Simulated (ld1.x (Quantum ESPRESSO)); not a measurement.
# Pt: variants of one PAW potential

One potential is built and tested. Then one design choice at a time is changed, to learn what it costs or gains.

Method: ld1.x (Quantum ESPRESSO) 7.5, LDA (PZ), scalar-relativistic.

### 1 The atom and the settings

Typed settings, in words:

```
element                 : platinum (Pt, Z = 78)
type                    : PAW
frozen core             : [Xe] 4f14
valence charge          : 10
reference configuration : 5d8 6s2 6p0
partial waves           : 6s (bound): rcut 2.15, rcutus 2.85 bohr; 6s channel at 0.45 Ry: rcut 2.15, rcutus 2.85 bohr; 6p (bound, empty): rcut 3.00, rcutus 3.30 bohr; 6p channel at 1 Ry: rcut 3.00, rcutus 3.30 bohr; 5d (bound): rcut 1.50, rcutus 2.05 bohr; 5d channel at 0.15 Ry: rcut 1.50, rcutus 2.05 bohr; 5f channel at 0.2 Ry: rcut 2.25, rcutus 3.00 bohr; 5f channel at 1.65 Ry: rcut 2.25, rcutus 3.00 bohr
local potential         : all-electron potential smoothed inside 2.10 bohr (lloc = -1)
core correction         : not asked for
augmentation charge     : BESSEL, radius 1.05 bohr
```

### 2 The first potential

Pt.in reads:

```
 &input
   title='Pt', zed=78., rel=1, dft='PZ', iswitch=3,
   config='[Xe] 4f14 5d8 5f-2 6s2 6p0',
   nld=4, rlderiv=3.60, eminld=-3.0, emaxld=5.0, deld=0.02
 /
 &inputp
   pseudotype=3, lpaw=.true., tm=.true., lloc=-1, rcloc=2.10,
   nlcc=.false.,
   which_augfun='BESSEL', rmatch_augfun=1.05,
   file_pseudopw='Pt.UPF', file_wfcaegen='ae.wfc', file_wfcncgen='nc.wfc', file_beta='beta', file_chi='chi', file_wfcusgen='us.wfc'
 /
8
6S  1  0   2.00   0.00  2.15  2.85  0.0
6S  1  0   0.00   0.45  2.15  2.85  0.0
6P  2  1   0.00   0.00  3.00  3.30  0.0
6P  2  1   0.00   1.00  3.00  3.30  0.0
5D  3  2   8.00   0.00  1.50  2.05  0.0
5D  3  2   0.00   0.15  1.50  2.05  0.0
5F  4  3  -2.00   0.20  2.25  3.00  0.0
5F  4  3  -2.00   1.65  2.25  3.00  0.0
 &test
   configts(1)='5d8 6s2 6p0'
 /
```

Launch:

```sh
$ ld1.x < Pt.in > Pt.out
```

The output, Pt.out (without the banner and most projector matrices):

```text
     Program LD1 v.7.5
     --------------------------- All-electron run ----------------------------

     Pt
     scalar relativistic calculation

     atomic number is 78.00
     dft =PZ   lsd =0 sic =0 latt =0  beta=0.20 tr2=1.0E-14
     Exchange-correlation= PZ
                           (   1   1   0   0   0   0   0)
     mesh =1277 r(mesh) =  98.81913 a.u. xmin = -7.00 dx = 0.01250
     1 Ry =  13.60569312 eV, c = 137.03599908

     n l     nl                  e(Ry)          e(Ha)          e(eV)
     1 0     1S 1( 2.00)     -5760.7061     -2880.3531    -78378.4000
     2 0     2S 1( 2.00)     -1012.2711      -506.1356    -13772.6506
     2 1     2P 1( 6.00)      -877.5674      -438.7837    -11939.9129
     3 0     3S 1( 2.00)      -237.9078      -118.9539     -3236.9003
     3 1     3P 1( 6.00)      -198.6904       -99.3452     -2703.3210
     4 0     4S 1( 2.00)       -51.2368       -25.6184      -697.1116
     4 1     4P 1( 6.00)       -38.3728       -19.1864      -522.0883
     3 2     3D 1(10.00)      -156.1152       -78.0576     -2124.0552
     5 0     5S 1( 2.00)        -7.7099        -3.8550      -104.8988
     5 1     5P 1( 6.00)        -4.3237        -2.1619       -58.8275
     4 2     4D 1(10.00)       -22.7549       -11.3775      -309.5968
     4 3     4F 1(14.00)        -5.3883        -2.6942       -73.3121
     5 2     5D 1( 8.00)        -0.6067        -0.3033        -8.2543
     6 0     6S 1( 2.00)        -0.4985        -0.2492        -6.7824
     6 1     6P 1( 0.00)        -0.0956        -0.0478        -1.3002

     final scf error:  4.2E-15 reached in  30 iterations

     Etot =  -36806.418061 Ry,  -18403.209030 Ha, -500776.829090 eV

     Ekin =   41049.774952 Ry,   20524.887476 Ha,  558510.640759 eV
     Encl =  -91476.875709 Ry,  -45738.437854 Ha,-1244606.298745 eV
     Eh   =   14308.247703 Ry,    7154.123851 Ha,  194673.627369 eV
     Exc  =    -687.565006 Ry,    -343.782503 Ha,   -9354.798473 eV

     normalization and overlap integrals

     s(1S/1S) =  1.000000  <r> =   0.0172  <r2> =    0.0004  r(max) =   0.0106
     s(2S/2S) =  1.000000  <r> =   0.0724  <r2> =    0.0062  r(max) =   0.0612
     s(2P/2P) =  1.000000  <r> =   0.0652  <r2> =    0.0052  r(max) =   0.0507
     s(3S/3S) =  1.000000  <r> =   0.1872  <r2> =    0.0401  r(max) =   0.1726
     s(3P/3P) =  1.000000  <r> =   0.1883  <r2> =    0.0411  r(max) =   0.1726
     s(4S/4S) =  1.000000  <r> =   0.4153  <r2> =    0.1947  r(max) =   0.3890
     s(4P/4P) =  1.000000  <r> =   0.4422  <r2> =    0.2223  r(max) =   0.4089
     s(3D/3D) =  1.000000  <r> =   0.1705  <r2> =    0.0340  r(max) =   0.1396
     s(5S/5S) =  1.000000  <r> =   0.9498  <r2> =    1.0127  r(max) =   0.8657
     s(5P/5P) =  1.000000  <r> =   1.0994  <r2> =    1.3686  r(max) =   0.9810
     s(4D/4D) =  1.000000  <r> =   0.4685  <r2> =    0.2538  r(max) =   0.4193
     s(4F/4F) =  1.000000  <r> =   0.5160  <r2> =    0.3244  r(max) =   0.3842
     s(5D/5D) =  1.000000  <r> =   1.6385  <r2> =    3.2272  r(max) =   1.2439
     s(6S/6S) =  1.000000  <r> =   2.8082  <r2> =    9.0408  r(max) =   2.3240
     s(6P/6P) =  1.000000  <r> =   4.4182  <r2> =   23.2444  r(max) =   3.3814

     ------------------------ End of All-electron run ------------------------

     --------------------- Generating PAW atomic setup --------------------

      Generating local potential from pseudized AE potential:
      Matching radius rcloc =   2.1000

      Local pseudo, rcloc= 2.103 Estimated cut-off energy=     5.72 Ry

      Computing core charge for PAW:

       r > 1.11 : true rho core
       r < 1.11 : rho core = a sin(br)/r    a=  17.15  b=   2.27

      Integrated core pseudo-charge :  12.38
      Wfc-us  6S rcutus= 2.839  Estimated cut-off energy=     5.90 Ry
      Wfc-us  6S rcutus= 2.839  Estimated cut-off energy=     8.47 Ry
      Wfc-us  6P rcutus= 3.298  Estimated cut-off energy=     6.86 Ry
      Wfc-us  6P rcutus= 3.298  Estimated cut-off energy=     9.90 Ry
      Wfc-us  5D rcutus= 2.051  Estimated cut-off energy=    27.81 Ry
      Wfc-us  5D rcutus= 2.051  Estimated cut-off energy=    33.74 Ry
      Wfc-us  5F rcutus= 2.984  Estimated cut-off energy=    15.76 Ry
      Wfc-us  5F rcutus= 2.984  Estimated cut-off energy=    17.62 Ry

     Required augmentation: BESSEL   radius:    1.050000
     Suggested rho cutoff for augmentation: 138.28 Ry

     Estimated PAW energy = -726.262128 Ryd

     The PAW screened D coefficients
     2.08876     1.79173     0.00000     0.00000     0.00000     0.00000
     0.00000     0.00000
     1.79173     1.55101     0.00000     0.00000     0.00000     0.00000
     0.00000     0.00000
     0.00000     0.00000     0.27557     0.36828     0.00000     0.00000
     0.00000     0.00000
     0.00000     0.00000     0.36828     0.50759     0.00000     0.00000
     0.00000     0.00000
     0.00000     0.00000     0.00000     0.00000    -0.93373    -0.55886
     0.00000     0.00000
     0.00000     0.00000     0.00000     0.00000    -0.55886    -0.33507
     0.00000     0.00000
     0.00000     0.00000     0.00000     0.00000     0.00000     0.00000
    -0.00485    -0.00602
     0.00000     0.00000     0.00000     0.00000     0.00000     0.00000
    -0.00602     0.01926

     The PAW descreened D coefficients (US)
    -1.26239    -1.04061     0.00000     0.00000     0.00000     0.00000
     0.00000     0.00000
    -1.04061    -0.86050     0.00000     0.00000     0.00000     0.00000
     0.00000     0.00000
     0.00000     0.00000    -0.38782    -0.50047     0.00000     0.00000
     0.00000     0.00000
     0.00000     0.00000    -0.50047    -0.66000     0.00000     0.00000
     0.00000     0.00000
     0.00000     0.00000     0.00000     0.00000     1.48408     0.99930
     0.00000     0.00000
     0.00000     0.00000     0.00000     0.00000     0.99930     0.67134
     0.00000     0.00000
     0.00000     0.00000     0.00000     0.00000     0.00000     0.00000
     0.01504     0.11773
     0.00000     0.00000     0.00000     0.00000     0.00000     0.00000
     0.11773     0.34902

     ------------------- End of pseudopotential generation -------------------

     [... the all-electron block is printed once more ...]


     Computing logarithmic derivative in   3.62212
     Computing logarithmic derivative in   3.62212
     Computing the partial wave expansion
     R is outside the sphere for l=    0 j= 0.00
     R is outside the sphere for l=    0 j= 0.00
     R is outside the sphere for l=    1 j= 0.00
     R is outside the sphere for l=    1 j= 0.00
     R is outside the sphere for l=    2 j= 0.00
     R is outside the sphere for l=    2 j= 0.00
     R is outside the sphere for l=    3 j= 0.00
     R is outside the sphere for l=    3 j= 0.00

     ---------------------- Testing the pseudopotential ----------------------

     Pt
     scalar relativistic calculation

     atomic number is 78.00   valence charge is 10.00
     dft = SLA  PZ   NOGX NOGC   lsd =0 sic =0 latt =0  beta=0.20 tr2=1.0E-14
     mesh =1277 r(mesh) =  98.81913 xmin = -7.00 dx = 0.01250

     n l     nl             e AE (Ry)        e PS (Ry)    De AE-PS (Ry)
     3 2     5D   1( 8.00)       -0.60668       -0.60668        0.00000
     1 0     6S   1( 2.00)       -0.49850       -0.49850        0.00000
     2 1     6P   1( 0.00)       -0.09557       -0.09557        0.00000

     eps = 4.6E-15  iter =  7

     Etot =  -36806.418061 Ry,  -18403.209030 Ha, -500776.829090 eV
     Etotps =  -726.262139 Ry,    -363.131070 Ha,   -9881.299793 eV

     Ekin =     130.808122 Ry,      65.404061 Ha,    1779.735159 eV
     Encl =    -218.676711 Ry,    -109.338355 Ha,   -2975.248218 eV
     Ehrt =      49.171452 Ry,      24.585726 Ha,     669.011685 eV
     Ecxc =    -687.565002 Ry,    -343.782501 Ha,   -9354.798419 eV

     ---------------------- End of pseudopotential test ----------------------
```

Run time: 5.6 s. Hardware: 1 thread, shared host. (Generation and the later configuration tests together.)

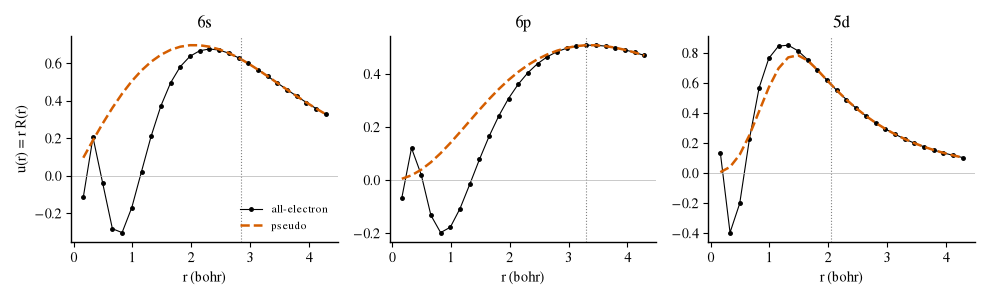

All-electron and pseudo partial waves (6s, 6p, 5d), with the matching radii dotted. The curves join 26 sampled radii, too few to resolve the innermost nodes.

### 3 Testing the new file in other configurations

Pt.test.in reads:

```
 &input
   title='Pt', zed=78., rel=1, dft='PZ', iswitch=2,
   config='[Xe] 4f14 5d8 5f-2 6s2 6p0'
 /
 &test
   file_pseudo='Pt.UPF', nconf=10,
   configts(1)='5d8 6s2 6p0',
   configts(2)='5d9 6s1 6p0',
   configts(3)='5d9 6s0 6p0',
   configts(4)='5d8 6s0 6p0',
   configts(5)='5d9 6s0 6p1',
   configts(6)='5d6 6s0 6p0',
   configts(7)='5d10 6s0 6p0',
   configts(8)='5d9.5 6s0.5 6p0',
   configts(9)='5d8 6s2 6p0', lsdts(9)=1,
   configts(10)='5d9 6s1 6p0', lsdts(10)=1
 /
```

Launch:

```sh
$ ld1.x < Pt.test.in > Pt.test.out
```

Pt.test.out, the pseudopotential blocks, each with the warnings that came before it:

```text
     ---------------------- Testing the pseudopotential ----------------------

     Pt
     scalar relativistic calculation

     atomic number is 78.00   valence charge is 10.00
     dft =SLA  PZ   NOGX NOGC   lsd =0 sic =0 latt =0  beta=0.20 tr2=1.0E-14
     mesh =1277 r(mesh) =  98.81913 xmin = -7.00 dx = 0.01250

     n l     nl             e AE (Ry)        e PS (Ry)    De AE-PS (Ry)
     3 2     5D   1( 8.00)       -0.60668       -0.60668        0.00000
     1 0     6S   1( 2.00)       -0.49850       -0.49850        0.00000
     2 1     6P   1( 0.00)       -0.09557       -0.09557        0.00000

     eps = 4.3E-15  iter =  7

     Etot =  -36806.418061 Ry,  -18403.209030 Ha, -500776.829090 eV
     Etotps =  -726.262139 Ry,    -363.131070 Ha,   -9881.299795 eV

     Ekin =     130.808124 Ry,      65.404062 Ha,    1779.735189 eV
     Encl =    -218.676713 Ry,    -109.338357 Ha,   -2975.248250 eV
     Ehrt =      49.171452 Ry,      24.585726 Ha,     669.011687 eV
     Ecxc =    -687.565002 Ry,    -343.782501 Ha,   -9354.798420 eV

     ---------------------- End of pseudopotential test ----------------------

     ---------------------- Testing the pseudopotential ----------------------

     Pt
     [...]
     n l     nl             e AE (Ry)        e PS (Ry)    De AE-PS (Ry)
     3 2     5D   1( 9.00)       -0.46871       -0.46636       -0.00235
     1 0     6S   1( 1.00)       -0.43875       -0.43824       -0.00051
     2 1     6P   1( 0.00)       -0.07068       -0.06951       -0.00116

     eps = 7.8E-15  iter = 13

     Etot =  -36806.486437 Ry,  -18403.243218 Ha, -500777.759391 eV
     Etotps =  -726.333155 Ry,    -363.166578 Ha,   -9882.266014 eV
     dEtot_ae =      -0.068376 Ry
     dEtot_ps =      -0.071016 Ry,   Delta E=       0.002640 Ry

     [...]
     ---------------------- End of pseudopotential test ----------------------

     ---------------------- Testing the pseudopotential ----------------------

     Pt
     [...]
     n l     nl             e AE (Ry)        e PS (Ry)    De AE-PS (Ry)
     3 2     5D   1( 9.00)       -1.07265       -1.06912       -0.00353
     1 0     6S   1( 0.00)       -0.97457       -0.98180        0.00723  !
     2 1     6P   1( 0.00)       -0.50257       -0.50123       -0.00134

     eps = 5.2E-16  iter =  9

     Etot =  -36805.784909 Ry,  -18402.892454 Ha, -500768.214620 eV
     Etotps =  -725.628759 Ry,    -362.814380 Ha,   -9872.682223 eV
     dEtot_ae =       0.633152 Ry
     dEtot_ps =       0.633380 Ry,   Delta E=      -0.000228 Ry

     [...]
     ---------------------- End of pseudopotential test ----------------------

     ---------------------- Testing the pseudopotential ----------------------

     Pt
     [...]
     n l     nl             e AE (Ry)        e PS (Ry)    De AE-PS (Ry)
     3 2     5D   1( 8.00)       -1.92369       -1.92570        0.00201
     1 0     6S   1( 0.00)       -1.65652       -1.66449        0.00797  !
     2 1     6P   1( 0.00)       -1.06976       -1.06748       -0.00229

     eps = 9.0E-15  iter =  8

     Etot =  -36804.295898 Ry,  -18402.147949 Ha, -500747.955591 eV
     Etotps =  -724.141001 Ry,    -362.070501 Ha,   -9852.440240 eV
     dEtot_ae =       2.122163 Ry
     dEtot_ps =       2.121138 Ry,   Delta E=       0.001025 Ry

     [...]
     ---------------------- End of pseudopotential test ----------------------

     ---------------------- Testing the pseudopotential ----------------------

     Pt
     [...]
     n l     nl             e AE (Ry)        e PS (Ry)    De AE-PS (Ry)
     3 2     5D   1( 9.00)       -0.61030       -0.60806       -0.00224
     1 0     6S   1( 0.00)       -0.54601       -0.55215        0.00615  !
     2 1     6P   1( 1.00)       -0.14894       -0.14872       -0.00022

     eps = 7.6E-15  iter = 15

     Etot =  -36806.105341 Ry,  -18403.052670 Ha, -500772.574317 eV
     Etotps =  -725.948650 Ry,    -362.974325 Ha,   -9877.034551 eV
     dEtot_ae =       0.312720 Ry
     dEtot_ps =       0.313490 Ry,   Delta E=      -0.000770 Ry

     [...]
     ---------------------- End of pseudopotential test ----------------------

     ---------------------- Testing the pseudopotential ----------------------

     Pt
     [...]
     n l     nl             e AE (Ry)        e PS (Ry)    De AE-PS (Ry)
     3 2     5D   1( 6.00)       -3.89733       -3.93879        0.04146  !
     1 0     6S   1( 0.00)       -3.21948       -3.24018        0.02071  !
     2 1     6P   1( 0.00)       -2.42660       -2.45381        0.02722  !

     eps = 6.9E-15  iter = 14

     Etot =  -36798.529222 Ry,  -18399.264611 Ha, -500669.495974 eV
     Etotps =  -718.335866 Ry,    -359.167933 Ha,   -9773.457358 eV
     dEtot_ae =       7.888839 Ry
     dEtot_ps =       7.926273 Ry,   Delta E=      -0.037434 Ry

     [...]
     ---------------------- End of pseudopotential test ----------------------

     ---------------------- Testing the pseudopotential ----------------------

     Pt
     [...]
     n l     nl             e AE (Ry)        e PS (Ry)    De AE-PS (Ry)
     3 2     5D   1(10.00)       -0.34723       -0.34460       -0.00263
     1 0     6S   1( 0.00)       -0.38354       -0.39050        0.00696  !
     2 1     6P   1( 0.00)       -0.04734       -0.04791        0.00057

     eps = 8.6E-15  iter =  9

     Etot =  -36806.482475 Ry,  -18403.241237 Ha, -500777.705488 eV
     Etotps =  -726.322838 Ry,    -363.161419 Ha,   -9882.125640 eV
     dEtot_ae =      -0.064414 Ry
     dEtot_ps =      -0.060698 Ry,   Delta E=      -0.003716 Ry

     [...]
     ---------------------- End of pseudopotential test ----------------------

     ---------------------- Testing the pseudopotential ----------------------

     Pt
     [...]
     n l     nl             e AE (Ry)        e PS (Ry)    De AE-PS (Ry)
     3 2     5D   1( 9.50)       -0.40571       -0.40234       -0.00337
     1 0     6S   1( 0.50)       -0.41044       -0.41333        0.00289
     2 1     6P   1( 0.00)       -0.05873       -0.05813       -0.00060

     eps = 2.7E-15  iter = 13

     Etot =  -36806.492742 Ry,  -18403.246371 Ha, -500777.845178 eV
     Etotps =  -726.337246 Ry,    -363.168623 Ha,   -9882.321669 eV
     dEtot_ae =      -0.074681 Ry
     dEtot_ps =      -0.075106 Ry,   Delta E=       0.000425 Ry

     [...]
     ---------------------- End of pseudopotential test ----------------------

     Warning: convergence not achieved
     ---------------------- Testing the pseudopotential ----------------------

     Pt
     [...]
     n l     nl             e AE (Ry)        e PS (Ry)    De AE-PS (Ry)
     3 2     5D   1( 5.00)       -0.64180       -0.64100       -0.00080
     1 0     6S   1( 1.00)       -0.51564       -0.51497       -0.00067
     2 1     6P   1( 0.00)       -0.10147       -0.10127       -0.00019
     3 2     5D   2( 3.00)       -0.56548       -0.56502       -0.00046
     1 0     6S   2( 1.00)       -0.47914       -0.48071        0.00156
     2 1     6P   2( 0.00)       -0.08943       -0.08957        0.00014

     eps = 8.9E-08  iter =201

     Etot =  -36806.456155 Ry,  -18403.228077 Ha, -500777.347386 eV
     Etotps =  -726.301353 Ry,    -363.150677 Ha,   -9881.833331 eV
     dEtot_ae =      -0.038094 Ry
     dEtot_ps =      -0.039214 Ry,   Delta E=       0.001120 Ry

     [...]
     ---------------------- End of pseudopotential test ----------------------

     ---------------------- Testing the pseudopotential ----------------------

     Pt
     [...]
     n l     nl             e AE (Ry)        e PS (Ry)    De AE-PS (Ry)
     3 2     5D   1( 5.00)       -0.49148       -0.48815       -0.00333
     1 0     6S   1( 1.00)       -0.46294       -0.46449        0.00155
     2 1     6P   1( 0.00)       -0.08409       -0.08270       -0.00139
     3 2     5D   2( 4.00)       -0.43680       -0.43379       -0.00302
     1 0     6S   2( 0.00)       -0.40531       -0.40098       -0.00434
     2 1     6P   2( 0.00)       -0.05135       -0.04971       -0.00164

     eps = 8.9E-15  iter = 13

     Etot =  -36806.514310 Ry,  -18403.257155 Ha, -500778.138627 eV
     Etotps =  -726.362454 Ry,    -363.181227 Ha,   -9882.664650 eV
     dEtot_ae =      -0.096249 Ry
     dEtot_ps =      -0.100315 Ry,   Delta E=       0.004066 Ry

     [...]
     ---------------------- End of pseudopotential test ----------------------
```

Energies count from the reference configuration 5d8 6s2 6p0; the error is all-electron less pseudo. Spin-polarised rows fill open shells by Hund's rule and count from the unpolarised reference. The frozen-core shift comes from a second all-electron run, not shown, with the core orbitals held at their reference shape; it is that run's ΔE less the relaxed one.

| valence configuration | charge | ΔE all-electron (eV) | error AE − PS (meV) | frozen-core shift (meV) |
| --- | --- | --- | --- | --- |
| 5d9 6s1 6p0 | 0 | -0.930 | +36 | +26 |
| 5d9 6s0 6p0 | +1 | 8.614 | -3.1 | +37 |
| 5d8 6s0 6p0 | +2 | 28.873 | +14 | +14 |
| 5d9 6s0 6p1 | 0 | 4.255 | -10 | +29 |
| 5d6 6s0 6p0 | +4 | 107.333 | -509 | +426 |
| 5d10 6s0 6p0 | 0 | -0.876 | -51 | +79 |
| 5d9.5 6s0.5 6p0 | 0 | -1.016 | +5.8 | +50 |
| 5d8 6s2 6p0 (spin-polarised) | 0 | -0.518 | +15 | n/a |
| 5d9 6s1 6p0 (spin-polarised) | 0 | -1.310 | +55 | +27 |

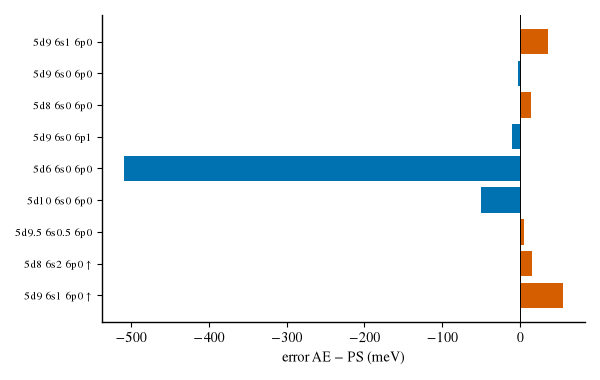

Error of the potential in each test configuration; ↑ marks spin-polarised tests.

### 4 Does it scatter like the atom?

Taken from the files of the generation run. The phase is arctan(r·u′/u) with u = r·R, unwrapped, with energies in Ry. A pole is an energy at which the radial function vanishes at the test radius. The pseudo phase is shifted by a multiple of π to meet the all-electron one at the reference energy. Levels narrower than the energy grid can be missing from the poles. The last column is the largest difference on the grid between −1 and +1 Ry.

```tsv
channel	radius (bohr)	reference (Ry)	poles AE	poles PS	window around the reference with phases within 0.05 rad (Ry)	largest difference near zero (rad)
s	3.62	-0.50	-0.07, 3.97	-0.07, 3.98	the whole range	0.000
p	3.62	-0.10	0.86	0.86, 2.99	below 2.2	0.000
d	3.62	-0.61	-0.55, 2.48	-0.55, 2.48	the whole range	0.000
f	3.62	0.20	2.10	2.10, 3.44	below 3.0	0.000
```

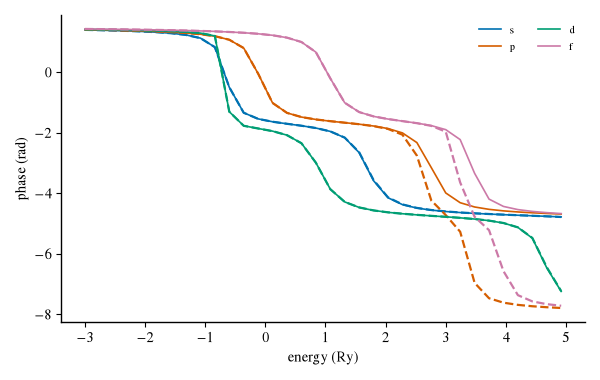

Phases by channel: all-electron solid, pseudo dashed.

### 5 Cutoff and ghost test in a Bessel basis

A separate test, outside the generator: the pseudo-atom's Hamiltonian at the reference potential is diagonalised in spherical Bessel functions j_l(qr) that vanish at 20 bohr, with q² up to the cutoff.

All-electron valence levels (Ry): 6s -0.4985, 6p -0.0956, 5d -0.6067. The lowest levels of each channel (Ry) by cutoff; the last column sums, over occupied levels, occupation times the distance from the level at 400 Ry. A positive value at high cutoff is not a bound level.

```
cutoff (Ry)     s #1     p #1     d #1    f #1  Σ f·Δε (mRy)
          8  -0.4985  -0.0955  -0.1669  0.1157        3518.5
         12  -0.4985  -0.0955  -0.4425  0.1157        1313.6
         18  -0.4985  -0.0956  -0.5891  0.1157         140.5
         25  -0.4985  -0.0956  -0.6057  0.1157           8.3
         30  -0.4985  -0.0956  -0.6062  0.1157           4.3
         40  -0.4985  -0.0956  -0.6066  0.1157           1.0
         50  -0.4985  -0.0956  -0.6066  0.1157           0.5
        400  -0.4985  -0.0956  -0.6067  0.1157           0.0
```

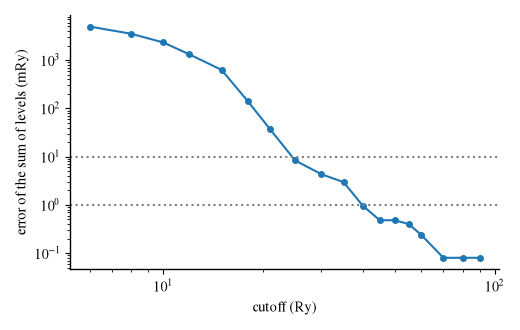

Occupation-weighted error of the valence levels against the cutoff; the dotted lines mark 10 and 1 mRy.

The sum stays within 10 mRy from 25 Ry and within 1 mRy from 40 Ry. The sum leaves out empty levels, which can need more. Ghost test: no level below the all-electron spectrum of its channel (s, p, d, f tested).

(Continued in part 2 of 2.)
